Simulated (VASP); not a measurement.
## Single-point calculation, with input and output: SnSe

System: SnSe (I4/mmm, 2 atoms in the cell).
Method: DFT, plane waves, PAW, settings varied from a PBE run (VASP 6.6.1).

The structure was built on a prototype by a generator. The geometry comes from this level: r2SCAN (a point of a series of strains).

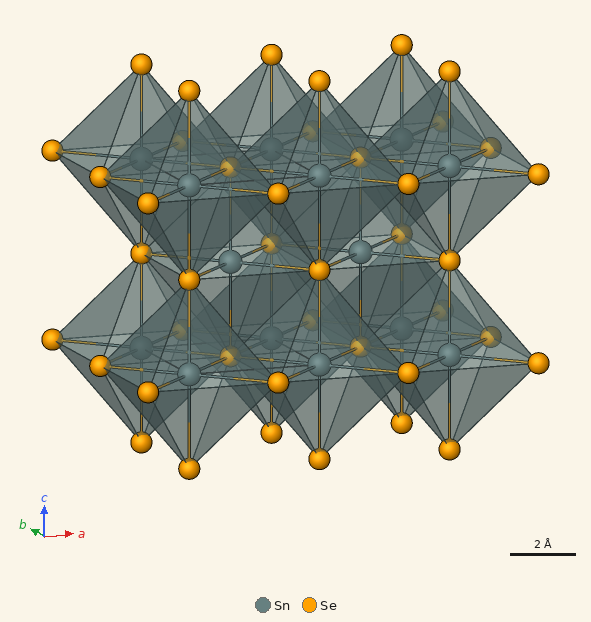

The structure (polyhedral view of the cell 2 times as large as that of the calculation, set on its symmetry axes, repeated 2 × 1 × 1, seen slightly off an axis; polyhedra are completed across the faces of the cell).

**INCAR**
```
ENCUT = 520.000000
SIGMA = 0.020000
EDIFF = 1.00e-07
GGA = PE
IBRION = -1
ISIF = 2
ISMEAR = -1
NBANDS = 17
NELM = 120
NSW = 0
LASPH = .TRUE.
LCHARG = .FALSE.
LWAVE = .FALSE.
LREAL = .FALSE.
ISPIN = 2
MAGMOM = -3 -3
NELECT = 20.1
PREC = High
```

**KPOINTS**
```
KPOINTS created by Atomic Simulation Environment
0
Gamma
8 8 8
0 0 0
```

**POSCAR**
```
Sn Se
 1.0000000000000000
     0.0000000000000000    3.0510475958000001    3.0021131514000001
     3.0510475958000001    0.0000000000000000    3.0021131514000001
     3.0510475958000001    3.0510475958000001    0.0000000000000000
 Sn  Se
   1   1
Cartesian
  0.0000000000000000  0.0000000000000000  0.0000000000000000
  3.0510475958000001  3.0510475958000001  3.0021131513999997
```

Machine: 1 CPU thread, shared host.

Launched with:
```bash
mpirun -np 1 vasp_std
```

**OSZICAR**
```
N       E                     dE             d eps       ncg     rms          rms(c)
DAV:   1     0.137735645697E+03    0.13774E+03   -0.97390E+03  4091   0.146E+03
DAV:   2     0.796016832625E+01   -0.12978E+03   -0.12591E+03  4261   0.349E+02
DAV:   3    -0.460668516534E+01   -0.12567E+02   -0.12424E+02  4847   0.945E+01
DAV:   4    -0.492934445723E+01   -0.32266E+00   -0.32208E+00  4920   0.160E+01
DAV:   5    -0.493845030433E+01   -0.91058E-02   -0.91054E-02  5772   0.265E+00    0.169E+01
DAV:   6    -0.753290052348E+01   -0.25945E+01   -0.13148E+00  4861   0.798E+00    0.630E+00
DAV:   7    -0.762581666058E+01   -0.92916E-01   -0.21835E-01  4472   0.403E+00    0.151E+00
DAV:   8    -0.762512379766E+01    0.69286E-03   -0.19870E-02  4929   0.857E-01    0.788E-01
DAV:   9    -0.762520397435E+01   -0.80177E-04   -0.31292E-03  5045   0.398E-01    0.327E-01
DAV:  10    -0.762517451106E+01    0.29463E-04   -0.80647E-04  4981   0.269E-01    0.858E-02
DAV:  11    -0.762521946106E+01   -0.44950E-04   -0.11947E-04  4926   0.119E-01    0.445E-02
DAV:  12    -0.762524728300E+01   -0.27822E-04   -0.36272E-05  4665   0.436E-02    0.259E-02
DAV:  13    -0.762525383560E+01   -0.65526E-05   -0.88668E-06  4949   0.172E-02    0.429E-03
DAV:  14    -0.762525432072E+01   -0.48512E-06   -0.16290E-06  4975   0.105E-02    0.154E-03
DAV:  15    -0.762525448829E+01   -0.16757E-06   -0.40893E-07  4920   0.581E-03    0.851E-04
DAV:  16    -0.762525445836E+01    0.29933E-07   -0.53814E-08  3313   0.159E-03
   1 F= -.76252545E+01 E0= -.76249495E+01  d E =-.609995E-03  mag=     0.0000
```

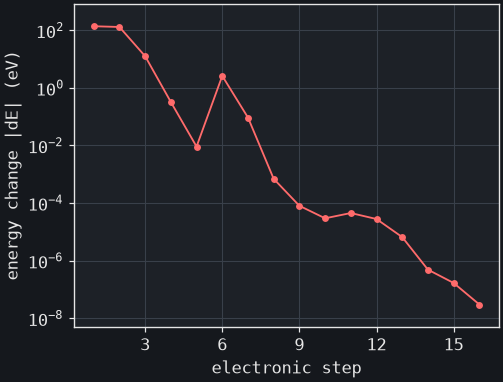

Convergence of the self-consistent field: energy change |dE| against the electronic step. It takes 16 electronic steps. The density is held fixed in the first few steps, and dE rises again when its update begins.

**Parts of OUTCAR**
```
k-points           NKPTS =     59   k-points in BZ     NKDIM =     59   number of bands    NBANDS=     17

   NELECT =      20.1000    total number of electrons

   dimension x,y,z NGX =    32 NGY =   32 NGZ =   32
   dimension x,y,z NGXF=    40 NGYF=   40 NGZF=   40

  energy-cutoff  :      520.00
  volume of cell :       55.89
      direct lattice vectors                 reciprocal lattice vectors
     0.000000000  3.051047596  3.002113151    -0.163878138  0.163878138  0.166549352
     3.051047596  0.000000000  3.002113151     0.163878138 -0.163878138  0.166549352
     3.051047596  3.051047596  0.000000000     0.163878138  0.163878138 -0.166549352

 k-points in reciprocal lattice and weights: KPOINTS created by Atomic Simulation Env
   0.00000000  0.00000000  0.00000000       0.002
   0.12500000  0.00000000  0.00000000       0.016
   0.25000000  0.00000000  0.00000000       0.016
   0.37500000  0.00000000  0.00000000       0.016
   0.50000000  0.00000000  0.00000000       0.008
   0.12500000  0.12500000  0.00000000       0.004
   0.25000000  0.12500000  0.00000000       0.016
   0.37500000  0.12500000  0.00000000       0.016
   0.50000000  0.12500000  0.00000000       0.016
  -0.37500000  0.12500000  0.00000000       0.016
  -0.25000000  0.12500000  0.00000000       0.016
  -0.12500000  0.12500000  0.00000000       0.008
   0.25000000  0.25000000  0.00000000       0.004
   0.37500000  0.25000000  0.00000000       0.016
   0.50000000  0.25000000  0.00000000       0.016
  -0.37500000  0.25000000  0.00000000       0.016
  -0.25000000  0.25000000  0.00000000       0.008
   0.37500000  0.37500000  0.00000000       0.004
   0.50000000  0.37500000  0.00000000       0.016
  -0.37500000  0.37500000  0.00000000       0.008
   0.50000000  0.50000000  0.00000000       0.002
   0.12500000  0.00000000  0.12500000       0.008
   0.25000000  0.00000000  0.12500000       0.031
   0.37500000  0.00000000  0.12500000       0.031
   0.50000000  0.00000000  0.12500000       0.031
  -0.37500000 -0.00000000  0.12500000       0.031
  -0.25000000 -0.00000000  0.12500000       0.031
  -0.12500000 -0.00000000  0.12500000       0.016
   0.37500000  0.25000000  0.12500000       0.016
   0.50000000  0.25000000  0.12500000       0.031
  -0.37500000  0.25000000  0.12500000       0.031
  -0.25000000  0.25000000  0.12500000       0.031
  -0.12500000  0.25000000  0.12500000       0.016
   0.50000000  0.37500000  0.12500000       0.016
  -0.37500000  0.37500000  0.12500000       0.031
  -0.25000000  0.37500000  0.12500000       0.016
  -0.37500000  0.50000000  0.12500000       0.008
   0.25000000  0.00000000  0.25000000       0.008
   0.37500000  0.00000000  0.25000000       0.031
   0.50000000  0.00000000  0.25000000       0.031
  -0.37500000 -0.00000000  0.25000000       0.031
  -0.25000000 -0.00000000  0.25000000       0.016
   0.37500000  0.12500000  0.25000000       0.016
   0.50000000  0.12500000  0.25000000       0.031
  -0.37500000  0.12500000  0.25000000       0.016
  -0.37500000  0.37500000  0.25000000       0.016
  -0.25000000  0.37500000  0.25000000       0.031
  -0.12500000  0.37500000  0.25000000       0.016
  -0.25000000  0.50000000  0.25000000       0.008
   0.37500000  0.00000000  0.37500000       0.008
   0.50000000  0.00000000  0.37500000       0.031
  -0.37500000 -0.00000000  0.37500000       0.016
   0.50000000  0.12500000  0.37500000       0.016
  -0.37500000  0.12500000  0.37500000       0.031
  -0.25000000  0.12500000  0.37500000       0.016
  -0.12500000  0.50000000  0.37500000       0.008
   0.50000000  0.00000000  0.50000000       0.004
  -0.37500000  0.12500000  0.50000000       0.008
  -0.25000000  0.25000000  0.50000000       0.004

 E-fermi :   5.9926

 k-point     1 :       0.0000    0.0000    0.0000
  band No.  band energies     occupation
      1     -16.2779      1.00000
      2     -16.2755      1.00000
      3     -16.2739      1.00000
      4     -16.2739      1.00000
      5     -16.2695      1.00000
      6      -8.4009      1.00000
      7       0.1662      1.00000
      8       3.0791      1.00000
      9       3.2357      1.00000
     10       3.2357      1.00000
     11       9.4008      0.00000
     12       9.4008      0.00000
     13       9.7783      0.00000
     14      11.1289      0.00000
     15      11.1289      0.00000
     16      11.2463      0.00000
     17      13.3044      0.00000

 k-point     2 :       0.1250    0.0000    0.0000
  band No.  band energies     occupation
      1     -16.2773      1.00000
      2     -16.2763      1.00000
      3     -16.2733      1.00000
      4     -16.2724      1.00000
      5     -16.2699      1.00000
      6      -8.2965      1.00000
      7      -0.3646      1.00000
      8       3.1537      1.00000
      9       3.2464      1.00000
     10       3.6043      1.00000
     11       8.6046      0.00000
     12       8.7234      0.00000
     13       9.0099      0.00000
     14      11.1332      0.00000
     15      11.4991      0.00000
     16      11.5597      0.00000
     17      14.2752      0.00000

 k-point     3 :       0.2500    0.0000    0.0000
  band No.  band energies     occupation
      1     -16.2786      1.00000
      2     -16.2768      1.00000
      3     -16.2734      1.00000
      4     -16.2683      1.00000
      5     -16.2681      1.00000
      6      -8.0165      1.00000
      7      -1.3791      1.00000
      8       3.2453      1.00000
      9       3.2896      1.00000
     10       4.3030      1.00000
     11       7.3585      0.00000
     12       7.6397      0.00000
     13       7.8350      0.00000
     14      11.4184      0.00000
     15      12.4636      0.00000
     16      12.4807      0.00000
     17      16.3518      0.00000

 k-point     4 :       0.3750    0.0000    0.0000
  band No.  band energies     occupation
      1     -16.2809      1.00000
      2     -16.2781      1.00000
      3     -16.2734      1.00000
      4     -16.2649      1.00000
      5     -16.2637      1.00000
      6      -7.6808      1.00000
      7      -2.2660      1.00000
      8       3.3644      1.00000
      9       3.3679      1.00000
     10       4.8965      1.00000
     11       6.3538      0.00000
     12       6.8236      0.00000
     13       6.9435      0.00000
     14      12.4057      0.00000
     15      13.9081      0.00000
     16      13.9415      0.00000
     17      16.5385      0.00000

 k-point     5 :       0.5000    0.0000    0.0000
  band No.  band energies     occupation
      1     -16.2819      1.00000
      2     -16.2789      1.00000
      3     -16.2731      1.00000
      4     -16.2634      1.00000
      5     -16.2619      1.00000
      6      -7.5175      1.00000
      7      -2.6277      1.00000
      8       3.4080      1.00000
      9       3.4342      1.00000
     10       5.2900      1.00000
     11       5.8025      0.99993
     12       6.5184      0.00000
     13       6.6037      0.00000
     14      13.4399      0.00000
     15      15.2648      0.00000
     16      15.4396      0.00000
     17      15.5114      0.00000

 [... the levels of 53 k-points are left out ...]

 k-point    59 :      -0.2500    0.2500    0.5000
  band No.  band energies     occupation
      1     -16.2907      1.00000
      2     -16.2695      1.00000
      3     -16.2687      1.00000
      4     -16.2687      1.00000
      5     -16.2635      1.00000
      6      -7.2495      1.00000
      7      -1.5936      1.00000
      8       0.7792      1.00000
      9       0.7792      1.00000
     10       4.5827      1.00000
     11       6.8244      0.00000
     12       9.9364      0.00000
     13       9.9364      0.00000
     14      12.4727      0.00000
     15      12.4728      0.00000
     16      16.2437      0.00000
     17      17.8765      0.00000

  Total        0.8714985      0.8714985      1.4897364      0.0000000      0.0000000      0.0000000
  in kB       24.9817133     24.9817133     42.7036489      0.0000000      0.0000000      0.0000000
  external PRESSURE =      30.8890252 kB  Pullay stress =       0.0000000 kB

 POSITION                                       TOTAL-FORCE (eV/Angst)
 -----------------------------------------------------------------------------------
      0.00000      0.00000      0.00000        -0.000000      0.000000      0.000000
      3.05105      3.05105      3.00211         0.000000     -0.000000      0.000000
 -----------------------------------------------------------------------------------
    total drift:                                0.000000     -0.000000     -0.000000

  FREE ENERGIE OF THE ION-ELECTRON SYSTEM (eV)
  ---------------------------------------------------
  free  energy   TOTEN  =        -7.6252544584 eV

  energy  without entropy=       -7.6246444634  energy(sigma->0) =       -7.62494946
```

**Key numbers**

| quantity | value |
| --- | --- |
| outcome | converged |
| space group (tolerance 0.01 Å) | I4/mmm (139) |
| electrons treated | 20.100 |
| free energy | −7.6253 eV |
| Fermi energy | 5.993 eV |
| pressure | 3.09 GPa |
| largest force (length of the vector) | under 0.001 eV/Å |
| wall time | 98 s |
| peak memory | 0.2 GiB |

**Notes**

Settings chosen away from the usual ones: ISPIN = 2; MAGMOM = -3 -3; NELECT changed by +0.1 from the neutral count; PREC = High. These settings are looser than, or depart from, a standard set-up, so the numbers are not reference values for this system.

Hardware: one MPI rank of Intel Xeon Platinum 8488C. The machine was shared with other jobs.
